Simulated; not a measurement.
Single-point calculation of Co

Co (P6₃/mmc, 2 atoms in the cell), computed with DFT PBE, scalar-relativistic, plane waves, PAW, spin-polarised.

It belongs to a series of runs on one base structure; here: bands on a fine mesh, Fermi surface. Figures and captions count atoms from 1; the log counts them from 0 in places.

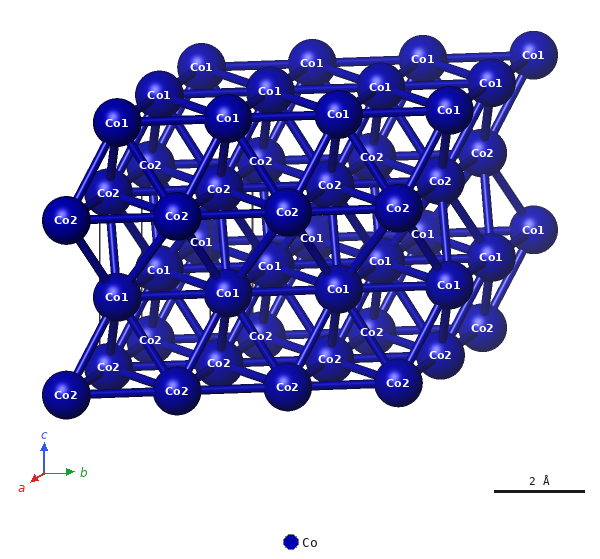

Fig. 1: The input geometry (ball-and-stick view of the cell of the calculation, repeated 3 × 4 × 2, seen slightly off an axis; atoms are numbered from 1 in the order of the input). An atom can appear more than once, as a periodic image. Near neighbours in the periodic cell (some may lie outside the picture): Co has 12 Co at 2.50 to 2.51 Å.

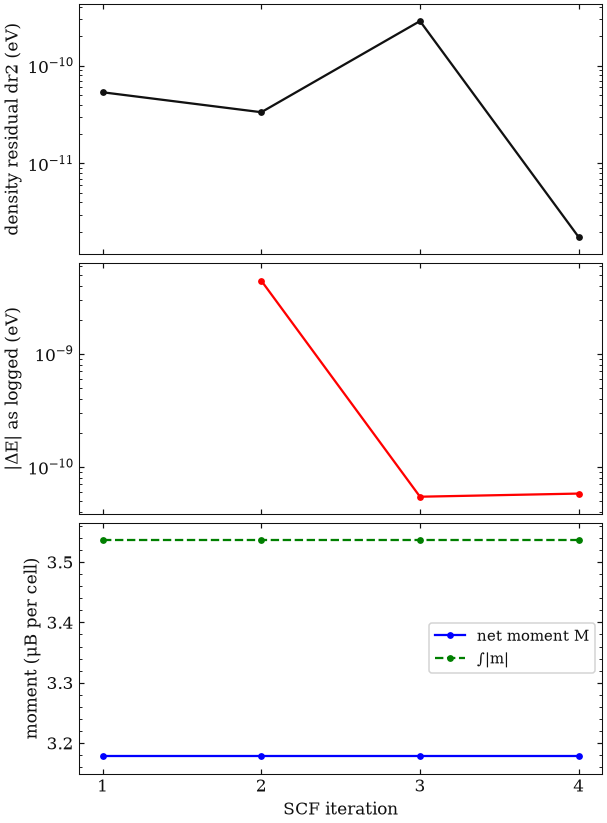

Fig. 2: Convergence of the self-consistent field: density residual dr2, size of the energy change and magnetic moment against the SCF iteration. The residual comes down, with one marked jump up, by a factor of about 9, at step 3. The net moment stays at 3.2 μB per cell.

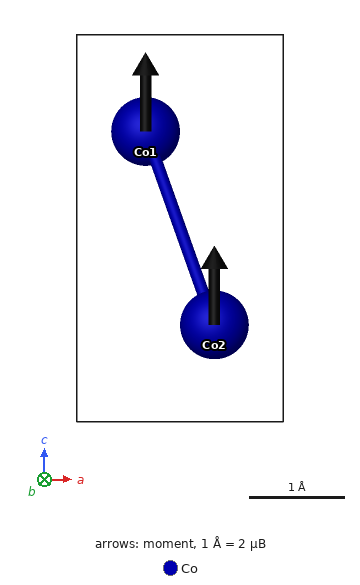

Fig. 3: Magnetic moments of the sites as black arrows (ball-and-stick view of the cell of the calculation, along the b axis; atoms are numbered from 1 in the order of the input); small moments hardly show. The run is collinear, so the axis drawn is arbitrary. Site moments: Co1, Co2 (1.67 μB). They are counted near the atoms and needn't add up to the moment of the cell.

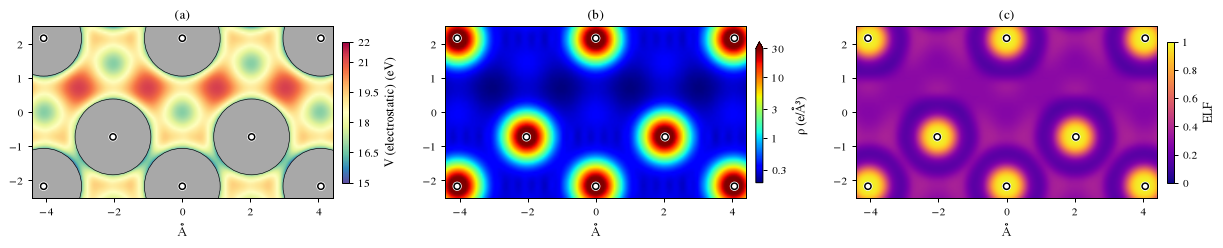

Fig. 4: (a) electrostatic potential (local pseudopotential plus Hartree) felt by an electron; (b) valence pseudo-density; (c) electron localisation function on the (110) plane of the conventional cell. Circles mark the nuclei in the plane (Co). Grey discs, where drawn, cover atomic cores. The section cuts through Co sites. Co–Co (2.50 Å): ρ is about 0.33 e/Å³ halfway; the ELF is about 0.25 at the midpoint (no localised pair between them). Away from the nuclei the density in this plane falls to 0.18 e/Å³ at its lowest. The strong features right at Co lie inside the PAW spheres (semicore, d or f shells) and say nothing about bonding. Outside the cores the potential energy rises away from the atoms and is highest about 1.8 Å from the nearest atoms; outside the discs it spans about 5 eV, and its zero is arbitrary. The fields are those of the smooth PAW valence density.

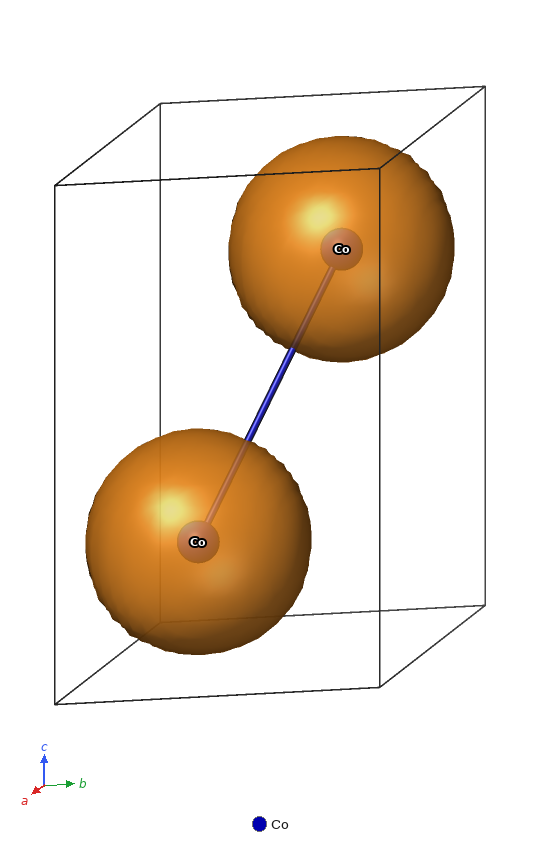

Fig. 5: Isosurface of the spin density at +0.08 e/Å³ (orange), seen slightly off an axis. Sticks mark near contacts. The outline is the cell set on symmetry axes. The cell of the calculation (2 atoms) carries 3.2 μB net.

These pictures come from the run below.

## Input
```yaml
crystal:
  lattice:
    - [2.5100012721, 0.0, 0.0]
    - [-1.255000636, 2.1737248651, 0.0]
    - [0.0, 0.0, 4.0712220633]
  atoms:
    - { symbol: Co, position: [0.3333333333, 0.6666666667, 0.75], spin: 1.84 }
    - { symbol: Co, position: [0.6666666667, 0.3333333333, 0.25], spin: 1.84 }
basis:
  ecutwfc: 420
  ecutrho_ratio: 4
kpoints:
  mp_grid: { grid: [16, 16, 8] }
hamiltonian:
  xc: pbe
scf:
  occupations: { method: gaussian, width: 0.05 }
  lower_state_search: "off"
output:
  forces: true
  stress: true
  eigenvalues: true
  populations: true
  eigenstates:
    nscf_kmesh: { grid: [28, 28, 16] }
    de_dk: true
    e_range: [-2.5, 2.5]
  write_density: true
  write_potential: true
  elf: true
  volumetric_format: npy
magnetization:
  spin_polarized: true
checkpoint:
  read: start.run
  write: ck
  compress: false
  write_wavefunctions: false
  write_every: 100000
```

Command:
```bash
dft run input.yaml --threads 4 --pin off --max-ram 9216MiB --backend cpu --events-out ev --progress --plain --runs-dir out
```

## Output
```
Warning: checkpoint.read: spin seed differs: saved adfd0a2c6e31…, current eae84372b392…; the loaded state replaces the seed-built initial guess (but the starting_ns of a DFT+U solve that opens without the state's occupation matrices), so the run may converge into the producing seed's basin, or, where the symmetry group that follows from this deck's starting moments and starting_ns does not hold the saved magnetisation, lose that magnetisation at its first build. Where atoms have moved since the state was saved, this difference can also decide whether moments are moved with them. A self-consistent run of this deck without the state starts from its starting moments and, under a DFT+U term, its starting_ns
Engine: dft, aarch64-unknown-linux-gnu
Pseudopotentials: kind: paw
Pseudopotential: Co, paw, valence charge 17, recommended cutoff 420 eV (normal), Co.paw
Functional definition: PBE
  parameter kappa = 0.804
  parameter beta = 0.06672455060314922
  exchange = pbe_x(kappa = kappa, mu = beta*pi^2/3)
  correlation = pbe_c(beta = beta)
Crystal: 2 atoms, lattice volume = 22.213 Å³
Basis set: ecut = 420 eV, 415 PW (Γ), exchange–correlation on 36×36×60 points (8 copies of the dense FFT grid, shifted against one another)
Bands: 23, of which v1, the nominal top of the filled ones, is band 17 counted from 1 (16 counted from 0)
Symmetry: 24 space group operations
Space group: P63/mmc (ITA 194), of the structure as read, at distance tolerance 2.8e-5 Å
Magnetic group: BNS 194.263 (UNI 1493), of the structure as read, at distance tolerance 2.8e-5 Å
k-points: 150 of 2048
Non-local potential: Co, projectors of the file, l = 0: 3, l = 1: 2, l = 2: 3, l = 3: 1
PAW form: soft (Blöchl's): semilocal exchange-correlation on the pseudo side does not see the compensation charge
PAW one-centre angular grid: Co, 590 points (default); XC on 64 Gauss nodes
Initial density: read from a saved state, or passed on in memory by an earlier SCF of this step, an earlier step, the calling program or the single point that the run made first
Stability of the state it starts from, as read at its close in the collinear treatment: not read negative (Ritz values of 1 − χ₀K, real part plus size of imaginary part, from 0.69 to 0.93, by its mixing steps under the symmetry group of the SCF that read it); its run was given moments
Starting moments: Σ|m| = 3.68 μB on 2 of 2 sites; this step starts from the density that it was given
Initial wavefunctions: pseudopotential atomic-orbital guess
Functional: x = pbe(κ = 0.804, μ = 0.2195149727645171), c = pbe(β = 0.06672455060314922)
iter 1 solved again at ethr=3.48e-9 eV; its pass at ethr=3.10e-3 eV (dr2=1.18e-6 eV) is discarded
SCF iter   1: F=—  HF=-10252.295868 eV  |F-HF|=—  |Δ(HF+E_count)|=         —  Δρ=7.27e-7 (↑2.64e-7 ↓7.27e-7)  dr2=5.34e-11  dr2_m=4.49e-11  M=3.178 μB ∫|m|=3.536 μB  β_m=0.30  ethr=3.48e-9  ⟨swp⟩=4.0  Hψ=49981  notcnv=0
preconditioner: auto → none  [metal: Δε(μ)=0.004 eV  Ē_g=9.316 eV  σ=0.050 eV  W_gap=0.04  n_scr=8 (ndim 8)  ℏωp=33.4 eV  f_vac=0.000  D(μ)=1.43/eV (n_scr^D=22)]
SCF iter   2: F=—  HF=-10252.295868 eV  |F-HF|=—  |Δ(HF+E_count)|=   4.41e-9  Δρ=4.91e-7 (↑2.19e-7 ↓4.91e-7)  dr2=3.34e-11  dr2_m=1.98e-11  M=3.178 μB ∫|m|=3.536 μB  β_m=0.65  ethr=1.00e-12  ⟨swp⟩=2.6  Hψ=12934  notcnv=0
SCF iter   3: F=—  HF=-10252.295868 eV  |F-HF|=—  |Δ(HF+E_count)|=  5.46e-11  Δρ=8.17e-7 (↑8.17e-7 ↓6.58e-7)  dr2=2.85e-10  dr2_m=1.44e-12  M=3.178 μB ∫|m|=3.536 μB  β_m=0.43  ethr=1.00e-12  ⟨swp⟩=2.0  Hψ=9279  notcnv=0  recentre
SCF iter   4: F=-10252.295868 eV  HF=-10252.295868 eV  |F-HF|=7.28e-12  |Δ(HF+E_count)|=  5.82e-11  Δρ=2.58e-7 (↑2.58e-7 ↓1.19e-7)  dr2=1.77e-12  dr2_m=6.99e-12  M=3.178 μB ∫|m|=3.536 μB  ethr=1.00e-12  ⟨swp⟩=4.1  Hψ=29989  notcnv=0
SCF 1 converged in 4 iterations: F = -10252.295868 eV  dr2 = 1.77e-12
  greatest PAW one-centre occupation: 1.001 electrons in one spin orbital (limit 2), on the Co atom at site 1 (counted from 0), in its partial waves of l = 1
NSCF: frozen V_eff on 720 k-points
SCF converged after 4 iterations
Magnetization: 3.1781 μB (18.5890 up, 15.4110 down)
Absolute magnetization: 3.5374 μB (∫|ρ↑−ρ↓|, with the PAW one-centre terms)
Spin contamination: 0.0607 ħ² per cell (⟨S²⟩ above its minimum at these occupations)
Per-site moments (μB) at R_I (Å): [(1.67073846375832, 1.030734058998034), (1.67073846375832, 1.030734058998034)]
Free energy (F): -10252.295868 eV
Harris-Foulkes:  -10252.295868 eV  (|F-HF|=7.28e-12)
Internal energy: -10252.294080 eV  (E = F + TS)
E sigma→0 (E₀):  -10252.294974 eV
Entropy (-TS):   -0.001788 eV (-0.894 meV/atom)
Fermi energy:    18.195133 eV
--- Per-component energies (eV) ---
  E_band       = -504.266647
  E_kinetic    = 905.897099
  E_local      = -5731.789829  (includes V_loc(G=0)·N_el)
  E_nonlocal   = 908.395708
  E_hartree    = 2399.842065
  E_xc         = -317.488909
  E_vxc        = -409.660979  (∫ρ·V_xc dr)
  E_paw        = -3030.193287  (= ΣΔE_a)
  E_vpaw       = -976.792821  (= ΣTr[D̂ρ^β])
  E_aug_tail   = 0.000164  (compensation charges beyond the density's cutoff)
  E_ewald      = -5386.957091
  E_smearing   = -0.001788  (= −TS)
  E_closure    = 0.000000  (closes the sum)
  Σ components = -10252.295868   (vs F -10252.295868, Δ=0.00e0)
--- Forces (eV/Å), atoms counted from 1 ---
  atom   1  Co     0.00000000    -0.00000000     0.00000000
  atom   2  Co    -0.00000000     0.00000000    -0.00000000
  max |Σ_I F_I| component: 0.00e0 eV/Å
--- Stress (GPa, compression-positive) ---
       -4.929196       0.000000      -0.000000
        0.000000      -4.929196      -0.000000
       -0.000000      -0.000000      -5.889485
  P = ⅓ Tr σ = -5.2493 GPa (-52.493 kbar)
--- Band table (eV; the first three rows and the last of 300) ---
  k-point 0 ↑: bands = ["-77.8597", "-77.8088", "-41.2465", "-40.9852", "-40.9852", "-40.9455", "-40.9416", "-40.9416", "9.2991", "13.1108", "15.5882", "15.6251", "15.6251", "15.9256", "15.9256", "16.2708", "16.2708", "17.3338", "17.3338", "17.9898", "24.2405", "39.7985", "42.0060"]
  k-point 1 ↑: bands = ["-77.8578", "-77.8108", "-41.2352", "-40.9835", "-40.9835", "-40.9571", "-40.9432", "-40.9432", "9.4536", "13.0731", "15.5490", "15.5854", "15.5854", "15.8847", "15.8847", "16.3642", "16.3642", "17.3254", "17.3254", "17.3898", "25.1518", "39.7439", "41.6910"]
  k-point 2 ↑: bands = ["-77.8524", "-77.8163", "-41.2030", "-40.9901", "-40.9788", "-40.9788", "-40.9480", "-40.9480", "9.9066", "12.8847", "15.4461", "15.5269", "15.5269", "15.7816", "15.7816", "16.2984", "16.5750", "16.5750", "17.2862", "17.2862", "27.2427", "38.6347", "40.0958"]
  k-point 149 ↓: bands = ["-75.7510", "-75.7510", "-39.1969", "-39.1969", "-39.1251", "-39.1251", "-38.9930", "-38.9930", "15.4534", "15.4534", "15.8921", "15.8921", "16.4557", "16.4557", "18.0106", "18.0106", "19.2612", "19.2612", "23.9207", "23.9207", "26.3342", "26.3342", "28.2293"]
--- Löwdin populations: 2 sites ---
  site symbol       q [e]    m [muB]
     0     Co     16.7798     1.6577
     1     Co     16.7798     1.6577
  spilling = 0.012955 (of n_electrons = 34.000000)
--- Fermi surface from the table of eigenstates, both spin states counted (twice the sheets' area in a run without spin) ---
  How far the three rows differ hints at the mesh's error and does not bound it.
  reading                E - E_F (eV)   area (Å⁻²)  resistivity times mean free path along x, y, z (Ω·m²), under one mean free path over the surface
  by tetrahedra               -0.0195       47.211  7.4655e-16  7.4655e-16  5.1182e-16
  by the states' slopes  not read: the table lacks a row of a band that the level cuts (widen output.eigenstates.e_range, raise output.eigenstates.top_band)
  on every second point       -0.0047       44.333  7.2712e-16  7.2712e-16  6.2504e-16
```

## Summary

```json
{"quantity": "outcome", "value": "converged"}
{"quantity": "space group (tolerance 0.01 Å)", "value": "P6₃/mmc (194)"}
{"quantity": "electrons treated", "value": "34"}
{"quantity": "free energy", "value": "−10252.2959 eV"}
{"quantity": "Fermi energy", "value": "18.195 eV"}
{"quantity": "gap on the k-point mesh", "value": "none (metallic)"}
{"quantity": "net moment of the cell", "value": "3.18 μB"}
{"quantity": "integrated absolute moment", "value": "3.54 μB"}
{"quantity": "pressure", "value": "−5.25 GPa"}
{"quantity": "largest force (length of the vector)", "value": "under 0.001 eV/Å"}
{"quantity": "hardware", "value": "4 threads of Arm Neoverse V1, 24 GiB of memory available, shared host"}
{"quantity": "wall time", "value": "10 s (CPU time 39 s)"}
{"quantity": "peak memory", "value": "0.63 GiB"}
```

## Notes

Warnings of the run: the state was not tested for a lower one. The cell is under a tension of 5.2 GPa at this level, so it is not at its equilibrium volume.
